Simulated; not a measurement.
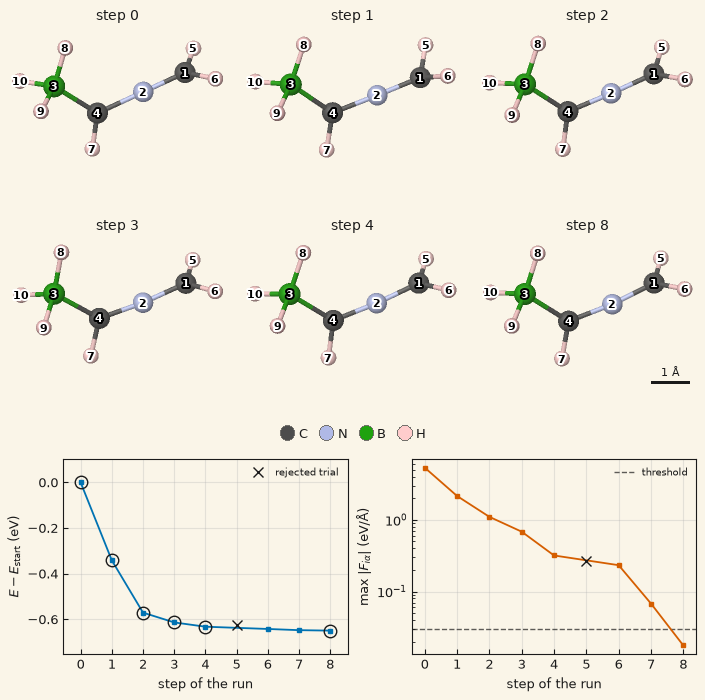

Frames of a relaxation of C2H6BN, marked on the history of the run. A ball-and-stick model, seen at a tilt.



These are results of RKS PBE-D4/def2-SVP, not measurements.

Input file:
```yaml
crystal:
  periodic: [false, false, false]
  atoms:
    - {symbol: C, position_ang: [-0.868170, 0.621764, 1.800051]}
    - {symbol: N, position_ang: [-0.454275, 0.530092, 0.634650]}
    - {symbol: B, position_ang: [0.771429, -0.839227, -1.160065]}
    - {symbol: C, position_ang: [-0.002951, 0.429165, -0.643134]}
    - {symbol: H, position_ang: [-1.867364, 0.274860, 2.083156]}
    - {symbol: H, position_ang: [-0.252862, 1.055327, 2.595209]}
    - {symbol: H, position_ang: [-0.203239, 1.256405, -1.274925]}
    - {symbol: H, position_ang: [0.919247, -1.651063, -0.359082]}
    - {symbol: H, position_ang: [1.804123, -0.532403, -1.562435]}
    - {symbol: H, position_ang: [0.211067, -1.304481, -2.050027]}
basis:
  gaussian: {orbitals: def2-SVP}
hamiltonian: {xc: pbe, dispersion: d4}
relax: {f_tol: 0.03, max_steps: 250}
```

Launched with:
```bash
dft run in.yaml --threads 2 --pin off --events-out ev --progress --plain --max-ram 4352MiB
```

### What happens along the run?

The energy falls by 0.649 eV in 7 accepted moves (8 points after the start). The largest force component goes from 5.4 to 0.018 eV/Å. The line search rejected the trial step at point 5 of the run, counted from 0. The largest move after the best rigid fit is that of H8, 0.15 Å. Largest moves by element: H 0.15 Å, B 0.07 Å, N 0.07 Å, C 0.07 Å. Near-neighbour distances that change, for instance: B3–H10 1.150 → 1.244 Å, N2–C4 1.359 → 1.268 Å, B3–H8 1.150 → 1.227 Å, C4–H7 1.060 → 1.112 Å. Among the angles between lasting bonds that change: C4–B3–H10 109.9° → 102.4°, H8–B3–H9 108.5° → 115.7°, H8–B3–H10 108.4° → 115.4°. Cost: 13 s on 2 threads of Arm Neoverse V2, with other jobs on the host. From step 0 to 1: C1 moves most (0.15 Å), energy −0.341 eV. From step 1 to 2: C1 moves most (0.13 Å), energy −0.229 eV. From step 2 to 3: H8 moves most (0.20 Å), energy −0.043 eV. From step 3 to 4: H8 moves most (0.20 Å), energy −0.019 eV. From step 4 to 8: H7 moves most (0.05 Å), energy −0.017 eV.

```tsv
step	E − E(0), eV	largest force component, eV/Å	note
0	0.0000	5.3699	
1	-0.3414	2.1595	
2	-0.5704	1.1042	
3	-0.6133	0.6852	
4	-0.6321	0.3190	
5	-0.6251	0.2692	rejected
6	-0.6420	0.2333	
7	-0.6472	0.0679	
8	-0.6493	0.0177
```
